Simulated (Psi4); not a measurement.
Energy and gradient calculation, with input and output: C2H5Al

C2H5Al, SMILES C=[CH][AlH2], computed with BLYP/def2-SVPD, RKS (Psi4 1.11).

The geometry comes from this level: PBE0-D4/def2-TZVP.

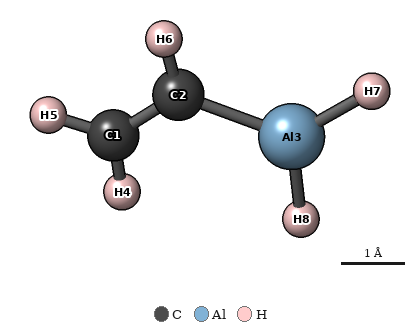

Figure 1. The input geometry (ball-and-stick view, seen at a tilt; atoms are numbered from 1 in the order of the input). Sticks mark near contacts. Bond lengths as drawn: Al–C 1.94 Å, Al–H 1.59 Å, C–C 1.34 Å and C–H 1.09 Å.

### The input (input.inp)
```
memory 1600 mb

molecule mol {
  0 1
  C
  C 1 R2
  Al 2 R3 1 A3
  H 1 R4 2 A4 3 D4
  H 1 R5 4 A5 2 D5
  H 2 R6 1 A6 4 D6
  H 3 R7 2 A7 6 D7
  H 3 R8 7 A8 2 D8

  R2 = 1.336815
  R3 = 1.938055
  A3 = 119.5992
  R4 = 1.08855
  A4 = 121.68042
  D4 = 0.00058
  R5 = 1.089
  A5 = 115.30458
  D5 = 179.99273
  R6 = 1.090008
  A6 = 116.74223
  D6 = 179.98291
  R7 = 1.587715
  A7 = 122.06491
  D7 = -0.09362
  R8 = 1.588321
  A8 = 121.17571
  D8 = -179.98183
  units angstrom
  symmetry c1
  no_reorient
  no_com
}

set basis def2-SVPD
set puream true
set e_convergence 1e-09
set d_convergence 1e-08
set scf_type pk
set dft_radial_points 99
set dft_spherical_points 590

e, wfn = gradient('blyp', return_wfn=True)
```

Hardware: 1 thread of AMD EPYC (Zen 5), 64 GiB of memory available, shared host.

Launched with:
```bash
psi4 -n 1 input.inp input.out
```

### What the program printed
```
Psi4 1.11 release

gradient() will perform analytic gradient computation.

   => Loading Basis Set <=

    Name: DEF2-SVPD
    Role: ORBITAL
    Keyword: BASIS

         ---------------------------------------------------------
                                   SCF
                              RKS Reference
                        1 Threads,   1525 MiB Core
         ---------------------------------------------------------

  ==> Geometry <==

    Molecular point group: c1
    Full point group: C1

    Geometry (in Angstrom), charge = 0, multiplicity = 1:

       Center              X                  Y                   Z               Mass
    ------------   -----------------  -----------------  -----------------  -----------------
         C            0.000002677706     0.879999262081    -1.498427168876    12.000000000000
         C            0.000002677706     0.879999262081    -0.161612168876    12.000000000000
         AL           0.000002677706    -0.805143099598     0.795650806434    26.981538530000
         H           -0.000006699610    -0.046346590379    -2.070112802805     1.007825032230
         H            0.000136841326     1.793156197469    -2.091778155522     1.007825032230
         H            0.000302880337     1.853419931755     0.328866729542     1.007825032230
         H            0.002646406340    -0.873450224927     2.381893558523     1.007825032230
         H           -0.003214882015    -2.127451797038    -0.084265641317     1.007825032230

  Running in c1 symmetry.

  Rotational constants: A =      1.26349  B =      0.17997  C =      0.15753 [cm^-1]
  Rotational constants: A =  37878.53029  B =   5395.31493  C =   4722.63665 [MHz]
  Nuclear repulsion =   84.079711874365330

  Charge       = 0
  Multiplicity = 1
  Electrons    = 30
  Nalpha       = 15
  Nbeta        = 15

  ==> Algorithm <==

  SCF Algorithm Type is PK.
  DIIS enabled.
  MOM disabled.
  Fractional occupation disabled.
  Guess Type is SAD.
  Energy threshold   = 1.00e-09
  Density threshold  = 1.00e-08
  Integral threshold = 1.00e-12

  ==> Primary Basis <==

  Basis Set: DEF2-SVPD
    Blend: DEF2-SVPD
    Number of shells: 46
    Number of basis functions: 104
    Number of Cartesian functions: 110
    Spherical Harmonics?: true
    Max angular momentum: 2

  ==> DFT Potential <==

   => LibXC <=

    Version 7.1.2

   => Composite Functional: BLYP <=

    BLYP GGA Exchange-Correlation Functional

    Deriv               =              1
    GGA                 =           TRUE
    Meta                =          FALSE

    Exchange Hybrid     =          FALSE
    MP2 Hybrid          =          FALSE

   => Exchange Functionals <=

    1.0000     XC_GGA_X_B88

   => Correlation Functionals <=

    1.0000     XC_GGA_C_LYP

   => LibXC Density Thresholds  <==

    XC_GGA_C_LYP:  1.00E-14
    XC_GGA_X_B88:  1.00E-15

   => Molecular Quadrature <=

    Radial Scheme          =       TREUTLER
    Pruning Scheme         =           NONE
    Nuclear Scheme         =       TREUTLER

    Blocking Scheme        =         OCTREE
    BS radius alpha        =              1
    Pruning alpha          =              1
    Radial Points          =             99
    Spherical Points       =            590
    Total Points           =         447624
    Total Blocks           =           3183
    Max Points             =            256
    Max Functions          =            104
    Weights Tolerance      =       1.00E-15

  ==> Integral Setup <==

  Using in-core PK algorithm.
   Calculation information:
      Number of atoms:                   8
      Number of AO shells:              46
      Number of primitives:             78
      Number of atomic orbitals:       110
      Number of basis functions:       104

      Integral cutoff                 1.00e-12
      Number of threads:                 1

  Performing in-core PK
  Using 29817060 doubles for integral storage.
  We computed 568742 shell quartets total.
  Whereas there are 584821 unique shell quartets.

  ==> DiskJK: Disk-Based J/K Matrices <==

    J tasked:                  Yes
    K tasked:                   No
    wK tasked:                  No
    Memory [MiB]:              892
    Schwarz Cutoff:          1E-12

  Cached 20.0% of DFT collocation blocks in 0.238 [GiB].

  Minimum eigenvalue in the overlap matrix is 1.2787550750E-04.
  Reciprocal condition number of the overlap matrix is 1.4951811071E-05.
    Using symmetric orthogonalization.

  ==> Pre-Iterations <==

  SCF Guess: Superposition of Atomic Densities via on-the-fly atomic UHF (no occupation information).

   -------------------------
    Irrep   Nso     Nmo
   -------------------------
     A        104     104
   -------------------------
    Total     104     104
   -------------------------

  ==> Iterations <==

                        Total Energy        Delta E     RMS |[F,P]|

   @RKS iter SAD:  -320.81433386456035   -3.20814e+02   0.00000e+00
   @RKS iter   1:  -321.02330847356666   -2.08975e-01   7.77617e-03 DIIS/ADIIS
   @RKS iter   2:  -319.55753570066173    1.46577e+00   1.48800e-02 DIIS/ADIIS
   @RKS iter   3:  -321.38920747904035   -1.83167e+00   1.94706e-03 DIIS/ADIIS
   @RKS iter   4:  -321.38405835694215    5.14912e-03   2.54216e-03 DIIS/ADIIS
   @RKS iter   5:  -321.42480144270900   -4.07431e-02   4.85452e-04 DIIS/ADIIS
   @RKS iter   6:  -321.42656638198167   -1.76494e-03   4.60371e-05 DIIS
   @RKS iter   7:  -321.42658035973687   -1.39778e-05   1.63200e-05 DIIS
   @RKS iter   8:  -321.42658246815984   -2.10842e-06   1.53342e-06 DIIS
   @RKS iter   9:  -321.42658248697910   -1.88193e-08   5.11021e-07 DIIS
   @RKS iter  10:  -321.42658248973970   -2.76060e-09   7.10099e-08 DIIS
   @RKS iter  11:  -321.42658248979416   -5.44560e-11   9.74640e-09 DIIS
  Energy and wave function converged.

  ==> Post-Iterations <==

   Electrons on quadrature grid:
      Ntotal   =   30.0000002295 ; deviation = 2.295e-07

    Orbital Energies [Eh]
    ---------------------

    Doubly Occupied:

       1A    -55.437365     2A     -9.938311     3A     -9.910383
       4A     -3.927427     5A     -2.546712     6A     -2.537177
       7A     -2.536907     8A     -0.676274     9A     -0.501042
      10A     -0.413573    11A     -0.367145    12A     -0.331957
      13A     -0.256824    14A     -0.253983    15A     -0.247022

    Virtual:

      16A     -0.087582    17A     -0.020903    18A      0.001456
      19A      0.016092    20A      0.022682    21A      0.031821
      22A      0.046882    23A      0.066862    24A      0.070313
      25A      0.097527    26A      0.106637    27A      0.117496
      28A      0.127494    29A      0.152648    30A      0.160892
      31A      0.164483    32A      0.187758    33A      0.195909
      34A      0.214865    35A      0.217288    36A      0.222690
      37A      0.231238    38A      0.252428    39A      0.252762
      40A      0.270294    41A      0.286662    42A      0.298898
      43A      0.304120    44A      0.324419    45A      0.340127
      46A      0.343523    47A      0.355126    48A      0.371168
      49A      0.380308    50A      0.389520    51A      0.399257
      52A      0.407871    53A      0.434198    54A      0.448224
      55A      0.476695    56A      0.479796    57A      0.507481
      58A      0.520612    59A      0.561444    60A      0.610306
      61A      0.628206    62A      0.651013    63A      0.685085
      64A      0.694975    65A      0.703758    66A      0.745544
      67A      0.759152    68A      0.787268    69A      0.866355
      70A      0.899871    71A      0.924528    72A      0.938891
      73A      0.943768    74A      0.980364    75A      1.050238
      76A      1.089468    77A      1.140506    78A      1.166392
      79A      1.308483    80A      1.380370    81A      1.415954
      82A      1.558567    83A      1.661907    84A      1.699563
      85A      1.700606    86A      1.713059    87A      1.732105
      88A      1.760200    89A      1.793319    90A      1.816384
      91A      1.879453    92A      1.895512    93A      2.017817
      94A      2.034742    95A      2.087038    96A      2.163317
      97A      2.279375    98A      2.366614    99A      2.393449
     100A      2.414826   101A      2.749855   102A      2.836345
     103A      3.006973   104A      3.193013

    Final Occupation by Irrep:
              A
    DOCC [    15 ]
    NA   [    15 ]
    NB   [    15 ]

  @RKS Final Energy:  -321.42658248979416

   => Energetics <=

    Nuclear Repulsion Energy =             84.0797118743653300
    One-Electron Energy =                -608.8702112727025906
    Two-Electron Energy =                 234.5996609463275036
    DFT Exchange-Correlation Energy =     -31.2357440377843929
    Empirical Dispersion Energy =           0.0000000000000000
    VV10 Nonlocal Energy =                  0.0000000000000000
    Total Energy =                       -321.4265824897941570

Computation Completed

Properties will be evaluated at   0.000000,   0.000000,   0.000000 [a0]

Properties computed using the SCF density matrix

 Multipole Moments:

 ------------------------------------------------------------------------------------
     Multipole            Electronic (a.u.)      Nuclear  (a.u.)        Total (a.u.)
 ------------------------------------------------------------------------------------

 L = 1.  Multiply by 2.5417464519 to convert [e a0] to [Debye]
 Dipole X            :          0.0004563           -0.0001295            0.0003268
 Dipole Y            :         -1.0135721            1.3085567            0.2949846
 Dipole Z            :          1.9659987           -2.1772893           -0.2112905
 Magnitude           :                                                    0.3628494

 ------------------------------------------------------------------------------------

	total time  =         12 seconds =       0.20 minutes

         ------------------------------------------------------------
                                   SCF GRAD
         ------------------------------------------------------------

  ==> Geometry <==

    Molecular point group: c1
    Full point group: C1

    Geometry (in Angstrom), charge = 0, multiplicity = 1:

       Center              X                  Y                   Z               Mass
    ------------   -----------------  -----------------  -----------------  -----------------
         C            0.000002677706     0.879999262081    -1.498427168876    12.000000000000
         C            0.000002677706     0.879999262081    -0.161612168876    12.000000000000
         AL           0.000002677706    -0.805143099598     0.795650806434    26.981538530000
         H           -0.000006699610    -0.046346590379    -2.070112802805     1.007825032230
         H            0.000136841326     1.793156197469    -2.091778155522     1.007825032230
         H            0.000302880337     1.853419931755     0.328866729542     1.007825032230
         H            0.002646406340    -0.873450224927     2.381893558523     1.007825032230
         H           -0.003214882015    -2.127451797038    -0.084265641317     1.007825032230

  Nuclear repulsion =   84.079711874365330

  ==> Basis Set <==

  Basis Set: DEF2-SVPD
    Blend: DEF2-SVPD
    Number of shells: 46
    Number of basis functions: 104
    Number of Cartesian functions: 110
    Spherical Harmonics?: true
    Max angular momentum: 2

  ==> DirectJKGrad: Integral-Direct SCF Gradients <==

    Gradient:                    1
    J tasked:                  Yes
    K tasked:                   No
    wK tasked:                  No
    Integrals threads:           1
    Schwarz Cutoff:          1E-12

  ==> DFT Potential <==

   => LibXC <=

    Version 7.1.2

   => Composite Functional: BLYP <=

    BLYP GGA Exchange-Correlation Functional

    Deriv               =              1
    GGA                 =           TRUE
    Meta                =          FALSE

    Exchange Hybrid     =          FALSE
    MP2 Hybrid          =          FALSE

   => Exchange Functionals <=

    1.0000     XC_GGA_X_B88

   => Correlation Functionals <=

    1.0000     XC_GGA_C_LYP

   => LibXC Density Thresholds  <==

    XC_GGA_C_LYP:  1.00E-14
    XC_GGA_X_B88:  1.00E-15

   => Molecular Quadrature <=

    Radial Scheme          =       TREUTLER
    Pruning Scheme         =           NONE
    Nuclear Scheme         =       TREUTLER

    Blocking Scheme        =         OCTREE
    BS radius alpha        =              1
    Pruning alpha          =              1
    Radial Points          =             99
    Spherical Points       =            590
    Total Points           =         447624
    Total Blocks           =           3183
    Max Points             =            256
    Max Functions          =            104
    Weights Tolerance      =       1.00E-15

  -Total Gradient:
     Atom            X                  Y                   Z
    ------   -----------------  -----------------  -----------------
       1       -0.000004096296    -0.000802237088     0.013465193089
       2       -0.000009430927     0.003682546974    -0.015220844780
       3        0.000015730182     0.004272509738    -0.003752147724
       4        0.000013662364     0.007404794768     0.005586344260
       5       -0.000004821594    -0.007797294740     0.005610723269
       6        0.000002016398    -0.008709484602    -0.004623660256
       7       -0.000004843537     0.000286396689    -0.001852622705
       8       -0.000008264419     0.001658837914     0.000782621552

	total time  =          4 seconds =       0.07 minutes

    Psi4 run time: 0:00:15.22
```

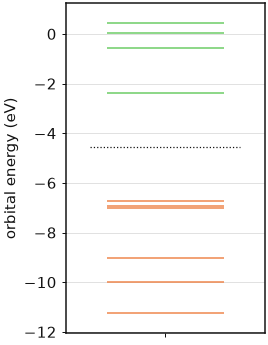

Figure 2. Orbital energies near the frontier; the dotted line parts filled from empty levels, and levels within 0.02 eV of each other stand side by side. Highest filled −6.72 eV, lowest empty −2.38 eV, 4.34 eV apart.

### Key numbers

```tsv
quantity	value
outcome	converged
total energy	−321.426582 hartree
basis functions	104
largest force	0.805 eV/Å
HOMO	−6.72 eV
LUMO	−2.38 eV
dipole moment	0.92 D
wall time	16 s
peak memory	0.7 GiB
```
